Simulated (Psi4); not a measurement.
# Field calculation, with input and output: SnS

System: SnS, SMILES [S][Sn].
Method: HF/def2-TZVP, UHF, core potentials def2, in an applied electric field, ddCOSMO solvent carbon tetrachloride (Psi4 1.11).

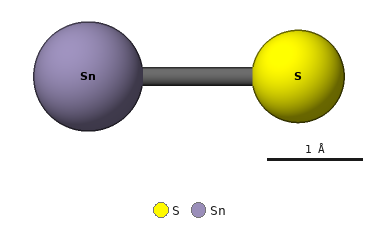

Figure 1. The input geometry (ball-and-stick view, seen on its broad side). Sticks mark near contacts.

## Input (job.in)
```
memory 1600 MB

molecule molecule1 {
  0 1
  S
  Sn 1 R2

  R2 = 2.209026
  symmetry c1
  no_reorient
  no_com
}

set basis def2-TZVP
set reference uhf
set scf_type pk
set perturb_h true
set perturb_with dipole
set perturb_dipole [0.0, 0.0, 0.005]
set ddx true
set ddx_model cosmo
set ddx_solvent carbontetrachloride
set ddx_radii_set uff

energy("scf")
print_variables()
```

Hardware: 1 thread of Intel Xeon (Sapphire Rapids), 64 GiB of memory available, shared host.

Launched with:
```bash
psi4 job.in job.out -n 1
```

## Output
```
Psi4 1.11 release

  PCM or DDX continuum solvation does not make use of molecular symmetry: further calculations in C1 point group.

   => Loading Basis Set <=

    Name: DEF2-TZVP
    Role: ORBITAL
    Keyword: BASIS

    !!!  WARNING: ECP capability is in beta. Please check occupations closely.  !!!

         ---------------------------------------------------------
                                   SCF
                              UHF Reference
                        1 Threads,   1525 MiB Core
         ---------------------------------------------------------

  ==> Geometry <==

    Molecular point group: c1
    Full point group: C_inf_v

    Geometry (in Angstrom), charge = 0, multiplicity = 1:

       Center              X                  Y                   Z               Mass
    ------------   -----------------  -----------------  -----------------  -----------------
         S            0.000000000000     0.000000000000    -1.743989129739    31.972071174400
         SN           0.000000000000     0.000000000000     0.465036870261   119.902201630000

  Running in c1 symmetry.

  Rotational constants: A = ************  B =      0.13686  C =      0.13686 [cm^-1]
  Rotational constants: A = ************  B =   4103.00293  C =   4103.00293 [MHz]
  Nuclear repulsion =   84.155416099122064

  Charge       = 0
  Multiplicity = 1
  Electrons    = 38
  Nalpha       = 19
  Nbeta        = 19

  ==> Algorithm <==

  SCF Algorithm Type is PK.
  DIIS enabled.
  MOM disabled.
  Fractional occupation disabled.
  Guess Type is SAD.
  Energy threshold   = 1.00e-06
  Density threshold  = 1.00e-06
  Integral threshold = 1.00e-12

  ==> Primary Basis <==

  Basis Set: DEF2-TZVP
    Blend: DEF2-TZVP
    Number of shells: 29
    Number of basis functions: 87
    Number of Cartesian functions: 101
    Spherical Harmonics?: true
    Max angular momentum: 3

  Core potential: DEF2-TZVP
    Number of shells: 4
    Number of ECP primitives: 18
    Number of ECP core electrons: 28
    Max angular momentum: 3

  +----------------------------------------------------------------+
  |                                                                |
  |                        888      888 Y8b    d8Y                 |
  |                        888      888  Y8b  d8Y                  |
  |                        888      888   Y8888Y                   |
  |                    .d88888  .d88888    Y88Y                    |
  |                   d88  888 d88  888    d88b                    |
  |                   888  888 888  888   d8888b                   |
  |                   Y88b 888 Y88b 888  d8Y  Y8b                  |
  |                     Y88888   Y88888 d8Y    Y8b                 |
  |                                                                |
  |                              |
  |                         Version: 0.7.0                         |
  |                                                                |
  +----------------------------------------------------------------+
    enable_fmm              = True
    eta                     = 0.1
    fmm_local_lmax          = 6
    fmm_multipole_lmax      = 9
    incore                  = False
    jacobi_n_diis           = 20
    lmax                    = 9
    logfile                 =
    maxiter                 = 100
    n_lebedev               = 302
    n_proc                  = 1
    shift                   = -1.0
    solvent_kappa           = 0.0
    solvent_epsilon         = 2.228
    solvent_epsilon_optical = 2.129
    tol                     = 1e-08

    DDX numerical integration setup:

    dft_block_scheme     = ATOMIC
    dft_nuclear_scheme   = BECKE
    dft_pruning_scheme   = ROBUST
    dft_radial_points    = 35
    dft_radial_scheme    = BECKE
    dft_spherical_points = 110

    Cavity sphere setup (in Angstrom):

    Charge       X            Y            Z          Radius
    ------   ----------   ----------   ----------   ----------
     16.00     0.000000     0.000000    -1.743989     2.219250
     22.00     0.000000     0.000000     0.465037     2.415600

    Cavity sphere setup (in Bohr):

    Charge       X            Y            Z          Radius
    ------   ----------   ----------   ----------   ----------
     16.00     0.000000     0.000000    -3.295662     4.193775
     22.00     0.000000     0.000000     0.878792     4.564822

  ==> Integral Setup <==

  Using in-core PK algorithm.
   Calculation information:
      Number of atoms:                   2
      Number of AO shells:              29
      Number of primitives:             56
      Number of atomic orbitals:       101
      Number of basis functions:        87

      Integral cutoff                 1.00e-12
      Number of threads:                 1

  Performing in-core PK
  Using 14657412 doubles for integral storage.
  We computed 88347 shell quartets total.
  Whereas there are 94830 unique shell quartets.

  ==> DiskJK: Disk-Based J/K Matrices <==

    J tasked:                  Yes
    K tasked:                  Yes
    wK tasked:                  No
    Memory [MiB]:             1144
    Schwarz Cutoff:          1E-12

  Perturbing V by 0.005000 mu(z).
  Minimum eigenvalue in the overlap matrix is 3.9088413760E-03.
  Reciprocal condition number of the overlap matrix is 9.7188602506E-04.
    Using symmetric orthogonalization.

  ==> Pre-Iterations <==

  SCF Guess: Superposition of Atomic Densities via on-the-fly atomic UHF (no occupation information).

 WARNING: Atomic UHF is not converging! Try casting from a smaller basis or call Rob at CCMST.
   -------------------------
    Irrep   Nso     Nmo
   -------------------------
     A         87      87
   -------------------------
    Total      87      87
   -------------------------

  ==> Iterations <==

                        Total Energy        Delta E     RMS |[F,P]|

   @UHF iter SAD:  -609.35051816863518   -6.09351e+02   0.00000e+00
   @UHF iter   1:  -610.82695480184600   -1.47644e+00   5.54798e-03 ADIIS/DIIS
   @UHF iter   2:  -610.91019903093832   -8.32442e-02   2.99150e-03 ADIIS/DIIS
   @UHF iter   3:  -610.93540445793849   -2.52054e-02   3.40680e-04 ADIIS/DIIS
   @UHF iter   4:  -610.93603484783523   -6.30390e-04   1.45041e-04 ADIIS/DIIS
   @UHF iter   5:  -610.93620633294552   -1.71485e-04   3.34055e-05 DIIS
   @UHF iter   6:  -610.93622034904399   -1.40161e-05   8.56037e-06 DIIS
   @UHF iter   7:  -610.93622127896299   -9.29919e-07   2.82869e-06 DIIS
   @UHF iter   8:  -610.93622140801313   -1.29050e-07   1.05559e-06 DIIS
   @UHF iter   9:  -610.93622143697303   -2.89599e-08   4.34225e-07 DIIS
  Energy and wave function converged.

  ==> Post-Iterations <==

   @Spin Contamination Metric:   4.263256415E-14
   @S^2 Expected:                0.000000000E+00
   @S^2 Observed:                4.263256415E-14
   @S   Expected:                0.000000000E+00
   @S   Observed:                0.000000000E+00

    Orbital Energies [Eh]
    ---------------------

    Alpha Occupied:

       1A    -91.910265     2A     -8.914380     3A     -6.594848
       4A     -6.593990     5A     -6.593990     6A     -5.888289
       7A     -4.078185     8A     -4.078184     9A     -4.068364
      10A     -1.346292    11A     -1.346290    12A     -1.339286
      13A     -1.336115    14A     -1.336114    15A     -0.876325
      16A     -0.537317    17A     -0.349960    18A     -0.345208
      19A     -0.345201

    Alpha Virtual:

      20A      0.010836    21A      0.010836    22A      0.091906
      23A      0.178916    24A      0.178917    25A      0.233614
      26A      0.280133    27A      0.280305    28A      0.282041
      29A      0.325063    30A      0.332978    31A      0.332978
      32A      0.476958    33A      0.476959    34A      0.535493
      35A      0.588872    36A      0.588881    37A      0.665621
      38A      0.679705    39A      0.679705    40A      0.877795
      41A      0.877796    42A      0.900943    43A      0.900943
      44A      0.948544    45A      0.948578    46A      0.963917
      47A      1.082228    48A      1.162068    49A      1.162069
      50A      1.170988    51A      1.326042    52A      1.326132
      53A      1.338246    54A      1.338246    55A      1.563831
      56A      1.840716    57A      1.840764    58A      1.899502
      59A      1.899504    60A      1.963749    61A      1.989655
      62A      1.989655    63A      2.030180    64A      2.030222
      65A      2.162309    66A      2.167905    67A      2.167907
      68A      2.364424    69A      2.364426    70A      2.535337
      71A      2.535337    72A      2.557991    73A      2.589955
      74A      2.589961    75A      2.682160    76A      2.682161
      77A      3.000801    78A      3.724436    79A      9.595743
      80A      9.595745    81A      9.878801    82A     19.093031
      83A     36.730399    84A     37.340917    85A     37.340918
      86A     37.643725    87A    113.994683

    Beta Occupied:

       1A    -91.910265     2A     -8.914380     3A     -6.594848
       4A     -6.593990     5A     -6.593990     6A     -5.888289
       7A     -4.078185     8A     -4.078184     9A     -4.068364
      10A     -1.346292    11A     -1.346290    12A     -1.339286
      13A     -1.336115    14A     -1.336114    15A     -0.876325
      16A     -0.537317    17A     -0.349960    18A     -0.345208
      19A     -0.345201

    Beta Virtual:

      20A      0.010836    21A      0.010836    22A      0.091906
      23A      0.178916    24A      0.178917    25A      0.233614
      26A      0.280133    27A      0.280305    28A      0.282041
      29A      0.325063    30A      0.332978    31A      0.332978
      32A      0.476958    33A      0.476959    34A      0.535493
      35A      0.588872    36A      0.588881    37A      0.665621
      38A      0.679705    39A      0.679705    40A      0.877795
      41A      0.877796    42A      0.900943    43A      0.900943
      44A      0.948544    45A      0.948578    46A      0.963917
      47A      1.082228    48A      1.162068    49A      1.162069
      50A      1.170988    51A      1.326042    52A      1.326132
      53A      1.338246    54A      1.338246    55A      1.563831
      56A      1.840716    57A      1.840764    58A      1.899502
      59A      1.899504    60A      1.963749    61A      1.989655
      62A      1.989655    63A      2.030180    64A      2.030222
      65A      2.162309    66A      2.167905    67A      2.167907
      68A      2.364424    69A      2.364426    70A      2.535337
      71A      2.535337    72A      2.557991    73A      2.589955
      74A      2.589961    75A      2.682160    76A      2.682161
      77A      3.000801    78A      3.724436    79A      9.595743
      80A      9.595745    81A      9.878801    82A     19.093031
      83A     36.730399    84A     37.340917    85A     37.340918
      86A     37.643725    87A    113.994683

    Final Occupation by Irrep:
              A
    DOCC [    19 ]
    SOCC [     0 ]
    NA   [    19 ]
    NB   [    19 ]

  @UHF Final Energy:  -610.93622143697303

   => Energetics <=

    Nuclear Repulsion Energy =             84.1554160991220641
    One-Electron Energy =               -1094.3701695410509274
    Two-Electron Energy =                 399.2856620562296257
    DD Solvation Energy =                 -0.0071300512737522
    Total Energy =                       -610.9362214369730282

  UHF NO Occupations:
  HONO-2 :   17  A 2.0000000
  HONO-1 :   18  A 2.0000000
  HONO-0 :   19  A 2.0000000
  LUNO+0 :   20  A 0.0000000
  LUNO+1 :   21  A 0.0000000
  LUNO+2 :   22  A 0.0000000
  LUNO+3 :   23  A 0.0000000

Computation Completed

Properties will be evaluated at   0.000000,   0.000000,   0.000000 [a0]

Properties computed using the SCF density matrix

 Multipole Moments:

 ------------------------------------------------------------------------------------
     Multipole            Electronic (a.u.)      Nuclear  (a.u.)        Total (a.u.)
 ------------------------------------------------------------------------------------

 L = 1.  Multiply by 2.5417464519 to convert [e a0] to [Debye]
 Dipole X            :         -0.0000157            0.0000000           -0.0000157
 Dipole Y            :         -0.0000174            0.0000000           -0.0000174
 Dipole Z            :         35.0182727          -33.3971580            1.6211147
 Magnitude           :                                                    1.6211147

 ------------------------------------------------------------------------------------

	total time  =          6 seconds =       0.10 minutes

  Variable Map:
  ----------------------------------------------------------------------------
  "CURRENT ENERGY"           =>    -610.936221436973
  "CURRENT REFERENCE ENERGY" =>    -610.936221436973
  "DD SOLVATION ENERGY"      =>      -0.007130051274
  "HF KINETIC ENERGY"        =>     480.176160811794
  "HF POTENTIAL ENERGY"      =>   -1091.112382248767
  "HF TOTAL ENERGY"          =>    -610.929091385699
  "NUCLEAR REPULSION ENERGY" =>      84.155416099122
  "ONE-ELECTRON ENERGY"      =>   -1094.370169541051
  "PCM POLARIZATION ENERGY"  =>       0.000000000000
  "PE ENERGY"                =>       0.000000000000
  "SCF ITERATION ENERGY"     =>    -610.936221436973
  "SCF ITERATIONS"           =>       9.000000000000
  "SCF TOTAL ENERGY"         =>    -610.936221436973
  "TWO-ELECTRON ENERGY"      =>     399.285662056230

  Array Variable Map:
  ----------------------------------------------------------------------------
  "CURRENT DIPOLE"           =>      -0.000015677606 ... 1.621114685218 1 by 3
  "SCF DIPOLE"               =>      -0.000015677606 ... 1.621114685218 1 by 3
  "SCF TOTAL ENERGIES"       =>    -609.350518168635 ... -610.936221436973 1 by 10

    Psi4 run time: 0:00:05.79
```

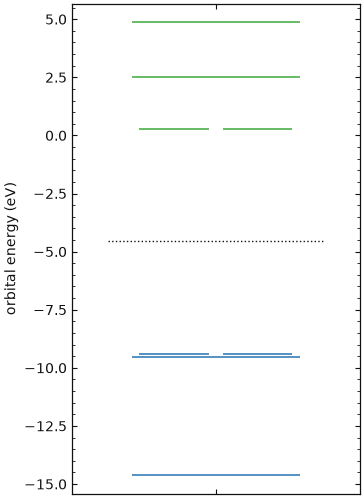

Figure 2. Orbital energies near the frontier; the dotted line parts filled from empty levels, and levels within 0.02 eV of each other stand side by side. Highest filled −9.39 eV, lowest empty 0.29 eV, 9.68 eV apart.

## Summary

- outcome: converged
- total energy: −610.936221 hartree
- solvation energy: −0.007130 hartree
- basis functions: 87
- HOMO: −9.39 eV
- LUMO: 0.29 eV
- dipole moment: 4.12 D
- wall time: 7.2 s
- peak memory: 0.34 GiB
